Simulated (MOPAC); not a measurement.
**Frequency calculation, with input and output: CH$_{4}$AlOS (part 1 of 2)**

The run: frequency calculation of CH$_{4}$AlOS, multiplicity 2, SMILES C[O][Al][SH]. Method and program: AM1, unrestricted (MOPAC 23.2.5).

The geometry was optimised with AM1.

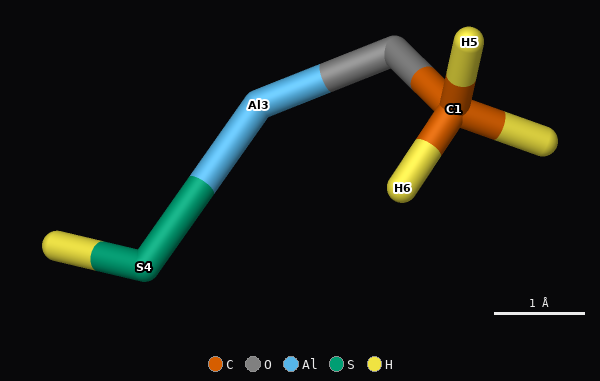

Fig. 1: The structure (stick view, seen at a tilt; atoms are numbered from 1 in the order of the input). Sticks mark near contacts. Bond lengths as drawn: Al–O 1.70 Å, Al–S 2.33 Å, C–H 1.12 Å, C–O 1.40 Å and H–S 1.32 Å.

## Input file (mol.mop)
```
am1 uhf thermo(200,600,200) force aux(precision=6) threads=1
CH4AlOS

C 0.033917 1 1.322164 1 0.358017 1
O 0.880761 1 0.745764 1 -0.598286 1
Al 0.719754 1 -0.918514 1 -0.914418 1
S -0.713886 1 -2.529281 1 -0.020358 1
H -0.543325 1 2.138823 1 -0.150741 1
H -0.677447 1 0.585063 1 0.810744 1
H 0.681493 1 1.762740 1 1.161440 1
H -0.203689 1 -3.493429 1 -0.772360 1
```

Hardware: 1 thread of Intel Xeon @ 2.50GHz (Skylake/Cascade Lake), 64 GiB of memory available, shared host.

Run as:
```bash
mopac mol.mop
```

## Output
```
MOPAC v23.2.5
AM1 CALCULATION RESULTS

 *  AM1        - The AM1 Hamiltonian to be used
 *  UHF        - UNRESTRICTED HARTREE-FOCK CALCULATION
 *  FORCE      - FORCE CALCULATION SPECIFIED
 *  THREADS=1  - MULTI-THREADING NOT USED
 *  AUX        - OUTPUT AUXILIARY INFORMATION
 *  THERMO     - THERMODYNAMIC QUANTITIES TO BE CALCULATED
am1 uhf thermo(200,600,200) force aux(precision=6) threads=1
 CH4AlOS

   ATOM   CHEMICAL          X               Y               Z
  NUMBER   SYMBOL      (ANGSTROMS)     (ANGSTROMS)     (ANGSTROMS)

     1       C          0.03391700  *   1.32216400  *   0.35801700  *
     2       O          0.88076100  *   0.74576400  *  -0.59828600  *
     3      Al          0.71975400  *  -0.91851400  *  -0.91441800  *
     4       S         -0.71388600  *  -2.52928100  *  -0.02035800  *
     5       H         -0.54332500  *   2.13882300  *  -0.15074100  *
     6       H         -0.67744700  *   0.58506300  *   0.81074400  *
     7       H          0.68149300  *   1.76274000  *   1.16144000  *
     8       H         -0.20368900  *  -3.49342900  *  -0.77236000  *

          CARTESIAN COORDINATES

    NO.       ATOM           X           Y           Z

     1         C          0.0339      1.3222      0.3580
     2         O          0.8808      0.7458     -0.5983
     3        Al          0.7198     -0.9185     -0.9144
     4         S         -0.7139     -2.5293     -0.0204
     5         H         -0.5433      2.1388     -0.1507
     6         H         -0.6774      0.5851      0.8107
     7         H          0.6815      1.7627      1.1614
     8         H         -0.2037     -3.4934     -0.7724

           Empirical Formula: C H4 O Al S  =     8 atoms

      MOLECULAR POINT GROUP   :   Cs

          UHF CALCULATION, NO. OF ALPHA ELECTRONS =   12
                           NO. OF BETA  ELECTRONS =   11

          HEAT OF FORMATION =     -44.388077 KCALS/MOLE

          CARTESIAN COORDINATE DERIVATIVES

   NUMBER  ATOM         X            Y            Z

     1       C      0.001831    -0.001645     0.004208
     2       O     -0.002613     0.000917    -0.002717
     3      Al     -0.000683    -0.004314     0.002288
     4       S      0.002094     0.004123    -0.002291
     5       H      0.001295     0.002237    -0.003702
     6       H      0.000712    -0.002132     0.000275
     7       H      0.000014     0.001908     0.001065
     8       H     -0.002651    -0.001095     0.000874

 DIPOLE           X         Y         Z       TOTAL
 POINT-CHG.     0.876    -0.454     0.002     0.986
 HYBRID        -0.142    -0.786     0.001     0.799
 SUM            0.734    -1.241     0.003     1.441

          GRADIENT NORM =   0.01136

          MOLECULAR WEIGHT =   91.08

          ROTATIONAL CONSTANTS IN CM(-1)

          A =    0.36206563   B =    0.07208961   C =    0.06085517

           PRINCIPAL MOMENTS OF INERTIA IN UNITS OF 10**(-40)*GRAM-CM**2

          A =       77.3140   B =      388.3049   C =      459.9897

          ORIENTATION OF MOLECULE IN FORCE CALCULATION

    NO.       ATOM         X         Y         Z

     1          C      -1.4051   -1.7884    0.0003
     2          O      -0.0037   -1.7884    0.0003
     3         Al       0.7992   -0.2881    0.0003
     4          S      -0.0147    1.8998   -0.0006
     5          H      -1.7427   -2.3445    0.9145
     6          H      -1.8408   -0.7567    0.0058
     7          H      -1.7433   -2.3350   -0.9194
     8          H       1.2033    2.4211    0.0014

    FIRST DERIVATIVES WILL BE USED IN THE CALCULATION OF SECOND DERIVATIVES

          ESTIMATED TIME TO COMPLETE CALCULATION =        0.38 SECONDS

    FOR POINT-GROUP Cs   THERE ARE   2 UNIQUE SYMMETRY FUNCTIONS.

 STEP:   1 TIME =     0.01 SECS, INTEGRAL =      0.01 TIME LEFT: 172799.98
 STEP:   2 TIME =     0.01 SECS, INTEGRAL =      0.02 TIME LEFT: 172799.98
 STEP:   3 TIME =     0.01 SECS, INTEGRAL =      0.02 TIME LEFT: 172799.97
 STEP:   4 TIME =     0.01 SECS, INTEGRAL =      0.03 TIME LEFT: 172799.96
 STEP:   5 TIME =     0.01 SECS, INTEGRAL =      0.04 TIME LEFT: 172799.95
 STEP:   6 TIME =     0.01 SECS, INTEGRAL =      0.05 TIME LEFT: 172799.94
 STEP:   7 TIME =     0.01 SECS, INTEGRAL =      0.06 TIME LEFT: 172799.93
 STEP:   8 TIME =     0.01 SECS, INTEGRAL =      0.07 TIME LEFT: 172799.92
 STEP:   9 TIME =     0.01 SECS, INTEGRAL =      0.08 TIME LEFT: 172799.91
 STEP:  10 TIME =     0.01 SECS, INTEGRAL =      0.09 TIME LEFT: 172799.90
 STEP:  11 TIME =     0.01 SECS, INTEGRAL =      0.10 TIME LEFT: 172799.89
 STEP:  12 TIME =     0.01 SECS, INTEGRAL =      0.11 TIME LEFT: 172799.88
 STEP:  13 TIME =     0.01 SECS, INTEGRAL =      0.12 TIME LEFT: 172799.88
 STEP:  14 TIME =     0.00 SECS, INTEGRAL =      0.12 TIME LEFT: 172799.87
 STEP:  15 TIME =     0.01 SECS, INTEGRAL =      0.13 TIME LEFT: 172799.86
 STEP:  16 TIME =     0.01 SECS, INTEGRAL =      0.14 TIME LEFT: 172799.86
 STEP:  17 TIME =     0.00 SECS, INTEGRAL =      0.14 TIME LEFT: 172799.85
 STEP:  18 TIME =     0.00 SECS, INTEGRAL =      0.14 TIME LEFT: 172799.85
 STEP:  19                       INTEGRAL =      0.14 TIME LEFT: 172799.85
 STEP:  20                       INTEGRAL =      0.14 TIME LEFT: 172799.85
 STEP:  21                       INTEGRAL =      0.14 TIME LEFT: 172799.85
 STEP:  22 TIME =     0.00 SECS, INTEGRAL =      0.15 TIME LEFT: 172799.84
 STEP:  23 TIME =     0.00 SECS, INTEGRAL =      0.15 TIME LEFT: 172799.84
 STEP:  24 TIME =     0.01 SECS, INTEGRAL =      0.16 TIME LEFT: 172799.83

(To convert to Hartree/Bohr^2, multiply by (10^(-21) x N x a0^2)/(4.184 x 627.51) =  0.0642)

           FORCE MATRIX IN MILLIDYNES/ANGSTROM

                  C  1       O  2      Al  3       S  4       H  5       H  6
 ------------------------------------------------------------------------------
     C    1  14.540508
     O    2   6.314208  11.397475
    Al    3   0.804861   5.553142   7.508856
     S    4   0.024469   0.144350   2.344530   3.639907
     H    5   4.383986   1.027957   0.043277   0.006020   5.398907
     H    6   4.431080   0.902501   0.084049   0.012967   0.528038   5.356709
     H    7   4.383340   1.025669   0.045403   0.005720   0.527984   0.528090
     H    8   0.008413   0.038539   0.175316   2.415414   0.002630   0.002135

                  H  7       H  8
 ------------------------------
     H    7   5.398907
     H    8   0.002681   2.433397

          HEAT OF FORMATION =     -44.388077 KCALS/MOLE

          ZERO POINT ENERGY      31.373 KCAL/MOL

         NOTE: SYSTEM IS NOT A GROUND STATE, THEREFORE ZERO POINT
         ENERGY IS NOT MEANINGFULL. ZERO POINT ENERGY PRINTED
         DOES NOT INCLUDE THE  1 IMAGINARY FREQUENCIES

           NORMAL COORDINATE ANALYSIS (Total motion = 1 Angstrom)

   Root No.       1         2         3         4         5         6         7         8

                 1 A"      1 A'      2 A"      3 A"      2 A'      3 A'      4 A'      5 A'

                 -95.1      69.8      99.6     178.0     270.8     476.4     646.9     934.0

           1    0.0000   -0.0031    0.0000    0.0000   -0.0662   -0.0325    0.0082   -0.0818
           2    0.0000    0.1462   -0.0000   -0.0000   -0.0858   -0.0191    0.0039   -0.0499
           3    0.0014   -0.0001   -0.0601   -0.0023    0.0000   -0.0000    0.0000   -0.0001
           4   -0.0000   -0.0009   -0.0000   -0.0000   -0.0742   -0.0277    0.0075   -0.0228
           5    0.0000    0.0159    0.0000    0.0000    0.1153   -0.0859   -0.0012   -0.1482
           6    0.0142   -0.0000    0.1273    0.0624   -0.0001    0.0000   -0.0000    0.0000
           7    0.0000    0.0705    0.0000    0.0000    0.0851    0.0862   -0.0394    0.0563
           8    0.0000   -0.0187   -0.0000   -0.0000    0.0144   -0.1091    0.0194    0.1210
           9    0.0026    0.0000   -0.0653   -0.0518   -0.0000    0.0001   -0.0000    0.0000
          10    0.0000   -0.0543   -0.0000   -0.0000   -0.0030   -0.0381    0.0361    0.0045
          11   -0.0000   -0.0649    0.0000   -0.0000   -0.0262    0.1289   -0.0426   -0.0125
          12   -0.0098    0.0000    0.0331   -0.0089    0.0000   -0.0000    0.0000   -0.0000
          13    0.0120   -0.0551   -0.1136   -0.0377    0.0214   -0.0662    0.0027   -0.2237
          14   -0.2793    0.1799    0.0044    0.0155   -0.1426    0.0014    0.0074    0.0395
          15   -0.1617    0.0010   -0.0990   -0.0067   -0.0004   -0.0008   -0.0001   -0.0091
          16   -0.0001    0.0925    0.0000    0.0000   -0.2125    0.0299    0.0124    0.1260
          17    0.0001    0.1879   -0.0000   -0.0000   -0.1525    0.0072    0.0062    0.0423
          18    0.3183   -0.0001   -0.1173   -0.0367    0.0000   -0.0000    0.0000   -0.0001
          19   -0.0119   -0.0550    0.1136    0.0377    0.0213   -0.0662    0.0026   -0.2236
          20    0.2793    0.1799   -0.0044   -0.0155   -0.1426    0.0014    0.0075    0.0395
          21   -0.1619   -0.0012   -0.0989   -0.0067    0.0006    0.0008    0.0001    0.0089
          22   -0.0000   -0.0919    0.0001   -0.0002   -0.0489   -0.1658   -0.3298    0.0109
          23    0.0000    0.0221   -0.0001    0.0002    0.0777    0.4026    0.7876   -0.0167
          24    0.0077   -0.0000   -0.2954    0.7554   -0.0001   -0.0001   -0.0003    0.0000

   Root No.       9        10        11        12        13        14        15        16

                 4 A"      6 A'      5 A"      7 A'      8 A'      9 A'     10 A'     11 A'

                1194.2    1218.9    1360.6    1363.3    1391.1    1477.2    2050.8    3041.7

           1    0.0000    0.0197    0.0000   -0.0053    0.3440   -0.0437   -0.0001    0.0053
           2    0.0000   -0.0753   -0.0000   -0.0358    0.0158   -0.0001   -0.0001   -0.0511
           3    0.0777   -0.0001   -0.0345    0.0000    0.0001   -0.0000   -0.0000    0.0000
           4    0.0000   -0.0080    0.0000    0.0043   -0.2972   -0.0247    0.0001   -0.0010
           5   -0.0000    0.0522   -0.0000   -0.0060   -0.0648   -0.0106    0.0004   -0.0018
           6   -0.0320    0.0000   -0.0051   -0.0000   -0.0000   -0.0000    0.0000   -0.0000
           7    0.0000   -0.0060    0.0000    0.0008    0.0152    0.0019    0.0001    0.0003
           8    0.0000   -0.0119    0.0000    0.0009    0.0335    0.0054   -0.0010    0.0002
           9   -0.0010    0.0001   -0.0000   -0.0000    0.0000   -0.0000    0.0000   -0.0000
          10   -0.0000   -0.0003   -0.0000    0.0001   -0.0001    0.0002   -0.0279    0.0000
          11   -0.0000    0.0005   -0.0000    0.0001   -0.0009   -0.0002   -0.0116   -0.0000
          12   -0.0001   -0.0000   -0.0001    0.0000   -0.0000    0.0000   -0.0000    0.0000
          13   -0.3441   -0.1715   -0.1782    0.0781    0.1038    0.2931   -0.0002    0.0766
          14   -0.0473    0.1272    0.2023    0.2937    0.0334   -0.0470    0.0001    0.0863
          15   -0.1156    0.0316    0.0404    0.2166   -0.0051    0.0963   -0.0000   -0.1872
          16    0.0000    0.4035   -0.0001   -0.1871    0.0027    0.2702   -0.0002   -0.2101
          17   -0.0001    0.1202    0.0001   -0.0922   -0.0911    0.1261    0.0000    0.4603
          18   -0.1560   -0.0001    0.4149    0.0001   -0.0000    0.0000   -0.0001   -0.0001
          19    0.3442   -0.1713    0.1782    0.0781    0.1039    0.2932   -0.0002    0.0765
          20    0.0472    0.1272   -0.2023    0.2936    0.0334   -0.0470    0.0001    0.0864
          21   -0.1155   -0.0320    0.0406   -0.2166    0.0051   -0.0962   -0.0001    0.1873
          22   -0.0000    0.0003   -0.0000   -0.0001    0.0033    0.0001    0.8846   -0.0001
          23    0.0000   -0.0028    0.0000    0.0001   -0.0027    0.0009    0.3919    0.0001
          24    0.0008    0.0001    0.0001   -0.0000    0.0000    0.0000    0.0001   -0.0000

   Root No.      17        18

                 6 A"     12 A'

                3046.6    3126.2

           1    0.0000   -0.0203
           2   -0.0000   -0.0040
           3   -0.0549    0.0000
           4    0.0000   -0.0048
           5   -0.0000   -0.0007
           6   -0.0022    0.0000
           7    0.0000   -0.0000
           8    0.0000    0.0001
           9   -0.0000    0.0000
          10   -0.0000   -0.0000
          11   -0.0000   -0.0000
          12   -0.0000   -0.0001
          13   -0.1544    0.1036
          14   -0.2344    0.1652
          15    0.3603   -0.2775
          16    0.0000    0.1119
          17   -0.0000   -0.2739
          18   -0.0292    0.0001
          19    0.1543    0.1035
          20    0.2346    0.1653
          21    0.3603    0.2775
          22   -0.0000    0.0001
          23    0.0000   -0.0001
          24    0.0001   -0.0000

           MASS-WEIGHTED COORDINATE ANALYSIS (NORMAL COORDINATES)

   Root No.       1         2         3         4         5         6         7         8

                 1 A"      1 A'      2 A"      3 A"      2 A'      3 A'      4 A'      5 A'

                 -95.1      69.8      99.6     178.0     270.8     476.4     646.9     934.0

           1    0.0000   -0.0125    0.0001    0.0000   -0.2588   -0.0936    0.0301   -0.2730
           2    0.0000    0.5819   -0.0001   -0.0000   -0.3358   -0.0549    0.0143   -0.1665
           3    0.0088   -0.0002   -0.2687   -0.0093    0.0002   -0.0000    0.0000   -0.0002
           4   -0.0000   -0.0043   -0.0001   -0.0001   -0.3349   -0.0921    0.0318   -0.0879
           5    0.0000    0.0728    0.0002    0.0001    0.5208   -0.2854   -0.0052   -0.5707
           6    0.1004   -0.0000    0.6571    0.2946   -0.0002    0.0000   -0.0001    0.0002
           7    0.0000    0.4206    0.0001    0.0001    0.4992    0.3721   -0.2169    0.2814
           8    0.0000   -0.1114   -0.0001   -0.0001    0.0843   -0.4708    0.1069    0.6054
           9    0.0235    0.0002   -0.4376   -0.3176   -0.0000    0.0002   -0.0002    0.0001
          10    0.0000   -0.3528   -0.0001   -0.0000   -0.0190   -0.1794    0.2171    0.0243
          11   -0.0000   -0.4219    0.0001   -0.0000   -0.1674    0.6062   -0.2558   -0.0682
          12   -0.0986    0.0000    0.2420   -0.0594    0.0001   -0.0002    0.0002   -0.0000
          13    0.0213   -0.0635   -0.1471   -0.0447    0.0242   -0.0552    0.0028   -0.2162
          14   -0.4965    0.2074    0.0057    0.0184   -0.1616    0.0012    0.0079    0.0381
          15   -0.2875    0.0012   -0.1282   -0.0080   -0.0005   -0.0007   -0.0001   -0.0088
          16   -0.0001    0.1066    0.0000    0.0000   -0.2409    0.0249    0.0132    0.1218
          17    0.0001    0.2165   -0.0000   -0.0000   -0.1728    0.0060    0.0066    0.0408
          18    0.5658   -0.0001   -0.1520   -0.0435    0.0000   -0.0000    0.0000   -0.0001
          19   -0.0212   -0.0634    0.1472    0.0447    0.0242   -0.0552    0.0028   -0.2161
          20    0.4964    0.2074   -0.0057   -0.0184   -0.1616    0.0012    0.0079    0.0381
          21   -0.2877   -0.0013   -0.1282   -0.0080    0.0007    0.0006    0.0001    0.0086
          22   -0.0000   -0.1060    0.0001   -0.0002   -0.0554   -0.1383   -0.3511    0.0106
          23    0.0000    0.0255   -0.0001    0.0002    0.0880    0.3357    0.8385   -0.0161
          24    0.0137   -0.0000   -0.3827    0.8956   -0.0001   -0.0001   -0.0003    0.0000

   Root No.       9        10        11        12        13        14        15        16

                 4 A"      6 A'      5 A"      7 A'      8 A'      9 A'     10 A'     11 A'

                1194.2    1218.9    1360.6    1363.3    1391.1    1477.2    2050.8    3041.7
```

Cost: the MOPAC run behind this (8 atoms in its input) needed 0.24 s of wall time on one thread of Intel Xeon Platinum 8259CL (Skylake/Cascade Lake). The machine was shared with other jobs, which can slow a run.
